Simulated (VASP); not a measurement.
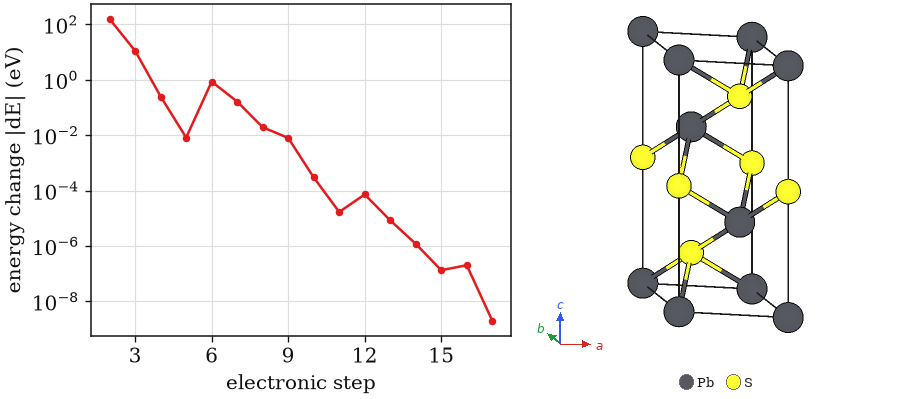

Beside the plot: the structure in its conventional cell.

The plot shows the electronic steps of a calculation: energy change |dE|.

PbS (2 atoms in the cell), run with VASP.

INCAR
```
ENCUT = 520.000000
SIGMA = 0.020000
EDIFF = 1.00e-07
PREC = Accurate
IBRION = -1
ISIF = 2
ISMEAR = -1
NBANDS = 17
NSW = 0
LASPH = .TRUE.
LCHARG = .FALSE.
LWAVE = .FALSE.
LREAL = .FALSE.
METAGGA = TPSS
NELM = 63
```

KPOINTS
```
KPOINTS created by Atomic Simulation Environment
0
Gamma
8 8 8
0 0 0
```

POSCAR
```
Pb S
 1.0000000000000000
    -0.0817264545000000    2.9652508752000002    2.9652508752000002
     2.9652508752000002   -0.0817264545000000    2.9652508752000002
     2.9652508752000002    2.9652508752000002   -0.0817264545000000
 Pb  S
   1   1
Cartesian
  0.0000000000000000  0.0000000000000000  0.0000000000000000
  2.9243876479500011  2.9243876479500006  2.9243876479500006
```

Did the calculation converge?

Answer. It converged, after 17 steps. The energy change falls unevenly and jumps up by a factor of two or more twice on the way down, most sharply at step 6 (by a factor of about 100). The jump at step 6 comes where the charge density, held fixed for the first 5 steps, starts to be updated.

What is the energy change at the start and at the end?

Answer. It starts near 200 and ends near 2 × 10⁻⁹ eV.

Timing: the VASP run behind this (2 atoms in its input) took 2.3 min of wall time on one MPI rank of Intel Xeon Platinum 8488C. The command was `mpirun -np 1 vasp_std`. The host was shared with other jobs, which can slow a run.
